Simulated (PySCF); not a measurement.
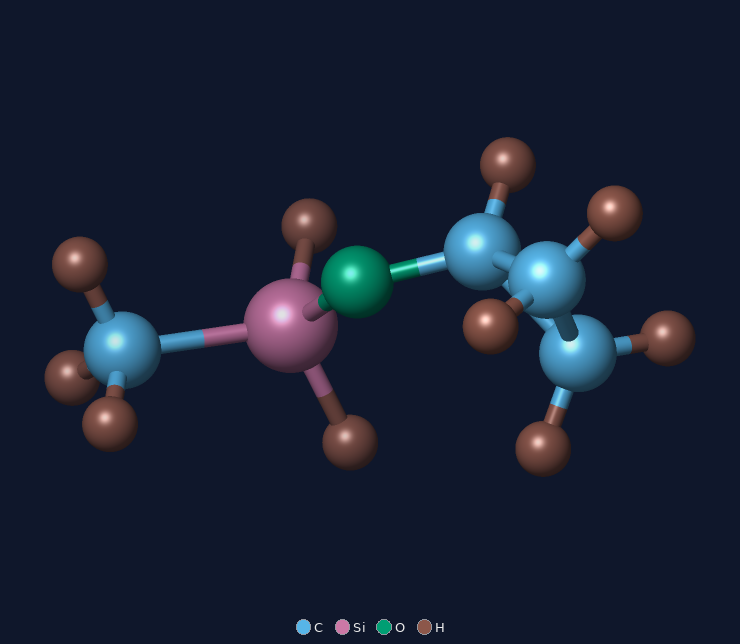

Computed geometry: PBE0-D3(BJ)/def2-SVP optimisation. No frequency run is at hand to confirm it as a minimum. Program: PySCF 2.14.0.

At this fixed geometry, give dipole (D), HOMO–LUMO gap (eV), HOMO energy (eV) at these levels: B3LYP/def2-SVPD; B3LYP/def2-SVPD in acetone (IEF-PCM); B3LYP/def2-SVPD in methanol (IEF-PCM); BHandHLYP/aug-pcX-1 (pcseg-1 on H) (def2-SVPD on Si); PBE0/pcSseg-1 in acetone (IEF-PCM); PBE0/pcSseg-1 in methanol (IEF-PCM).

```json
{"level": "B3LYP/def2-SVPD", "dipole (D)": "0.37", "HOMO–LUMO gap (eV)": "7.71", "HOMO energy (eV)": "−7.29"}
{"level": "B3LYP/def2-SVPD in acetone (IEF-PCM)", "dipole (D)": "0.59", "HOMO–LUMO gap (eV)": "7.83", "HOMO energy (eV)": "−7.29"}
{"level": "B3LYP/def2-SVPD in methanol (IEF-PCM)", "dipole (D)": "0.60", "HOMO–LUMO gap (eV)": "7.83", "HOMO energy (eV)": "−7.29"}
{"level": "BHandHLYP/aug-pcX-1 (pcseg-1 on H) (def2-SVPD on Si)", "dipole (D)": "0.42", "HOMO–LUMO gap (eV)": "9.64", "HOMO energy (eV)": "−8.79"}
{"level": "PBE0/pcSseg-1 in acetone (IEF-PCM)", "dipole (D)": "0.66", "HOMO–LUMO gap (eV)": "8.66", "HOMO energy (eV)": "−7.50"}
{"level": "PBE0/pcSseg-1 in methanol (IEF-PCM)", "dipole (D)": "0.67", "HOMO–LUMO gap (eV)": "8.67", "HOMO energy (eV)": "−7.50"}
```

Time and hardware: 6 timed runs behind this (inputs of 16 atoms) took 39 to 71 s of wall time each (median 56 s), on one thread (processor not recorded). For example: PBE0/pcSseg-1 NMR shielding (2 runs), 39 to 46 s each; TDDFT B3LYP/def2-SVPD (3 runs), 58 to 71 s each. This isn't a like-for-like benchmark.
